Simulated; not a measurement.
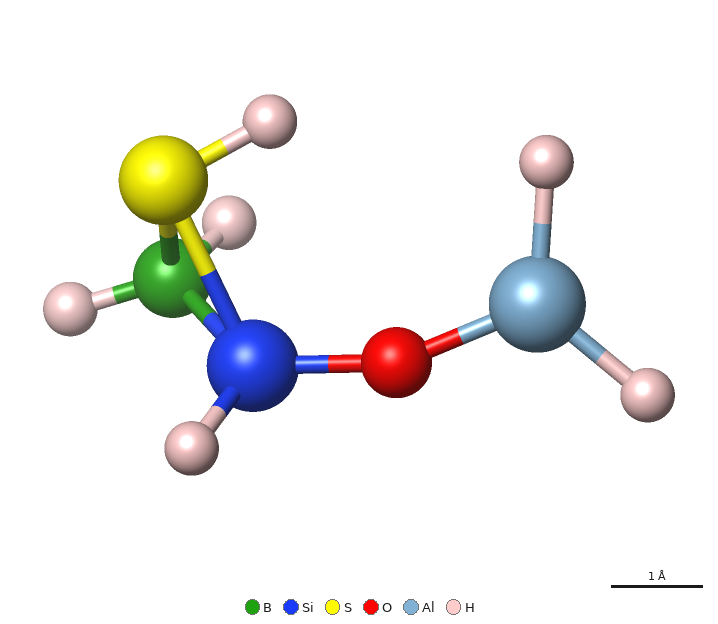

Starting geometry of the run.

Input:

```yaml
crystal:
  periodic: [false, false, false]
  atoms:
    - {symbol: B, position_ang: [-0.189937, 1.170127, 1.650248]}
    - {symbol: Si, position_ang: [-1.070598, 0.280392, 0.175335]}
    - {symbol: S, position_ang: [-0.126986, -0.884903, 1.909989]}
    - {symbol: O, position_ang: [-0.398963, -0.109658, -1.242852]}
    - {symbol: Al, position_ang: [0.780235, -0.651541, -2.329004]}
    - {symbol: H, position_ang: [-0.920179, 1.570677, 2.511233]}
    - {symbol: H, position_ang: [0.917846, 1.607149, 1.543819]}
    - {symbol: H, position_ang: [-2.491655, -0.144069, 0.163631]}
    - {symbol: H, position_ang: [1.000651, -1.112293, 1.214194]}
    - {symbol: H, position_ang: [0.617392, -0.249259, -3.842780]}
    - {symbol: H, position_ang: [1.947492, -1.533723, -1.733313]}
basis:
  gaussian: {orbitals: def2-SVP}
hamiltonian: {xc: {name: PBE}}
md: {timestep: 0.5 fs, n_steps: 50, ensemble: nvt_nose_hoover, temperature: 300, initial_velocities: maxwell_boltzmann, seed: 11}
```

It was started with:

```sh
dft run in.yaml --threads 4 --pin off --events-out ev --progress --plain --max-ram 10444MiB
```

Output (its end):

```
mean field -28106.73250486 eV, -1032.9033681259 hartree, gradient 2.4e-5 eV, S^2 0.000000; 1 other end points of the search recorded, 0 dependent functions left out
the calculation of the forces begins
reference -28106.73255046 eV, -1032.9033698020 hartree; 31, 31 occupied and 81, 81 virtual orbitals, 1239 factors
md step    50: t =    25.00 fs  T =   225.4 K  F+E_penalty+E_count = -28106.73250486 eV  E_kin = 0.262213 eV  conserved = -28106.47393963 eV  (30 SCF iters)
Total energy: -28106.73255046 eV, -1032.9033698020 hartree
Atom 0 at    -0.191750     1.144065     1.723648 Å, force    -0.511050     0.166372     0.457037 eV/Å
Atom 1 at    -1.127521     0.303783     0.208203 Å, force     0.674928    -0.095147    -1.005239 eV/Å
Atom 2 at    -0.129273    -0.865285     1.990587 Å, force    -0.199286    -0.341494     0.233075 eV/Å
Atom 3 at    -0.370396    -0.098660    -1.249179 Å, force     0.867858    -0.451575    -0.488221 eV/Å
Atom 4 at     0.831788    -0.685886    -2.475412 Å, force    -1.004579     0.629231     1.218260 eV/Å
Atom 5 at    -1.001650     1.515302     2.611991 Å, force     0.463614    -0.247474    -0.509799 eV/Å
Atom 6 at     0.910870     1.660960     1.683298 Å, force    -0.124580     0.016683    -0.165722 eV/Å
Atom 7 at    -2.524758    -0.230151     0.043570 Å, force    -0.025086     0.104498     0.248958 eV/Å
Atom 8 at     0.894599    -1.280164     1.189027 Å, force     0.102977     0.171552    -0.031721 eV/Å
Atom 9 at     0.583832    -0.172894    -3.970155 Å, force     0.028694    -0.095167     0.132437 eV/Å
Atom 10 at     2.053485    -1.605969    -1.947929 Å, force    -0.273488     0.142520    -0.089066 eV/Å
Dipole moment:     0.113458    -0.341381    -0.465837 e Å
```

Self-consistency was reached.

Time and hardware: the run behind this (11 atoms in its input) took 63 s on 4 threads of Arm Neoverse V1. The host was shared, and the program was a development build.
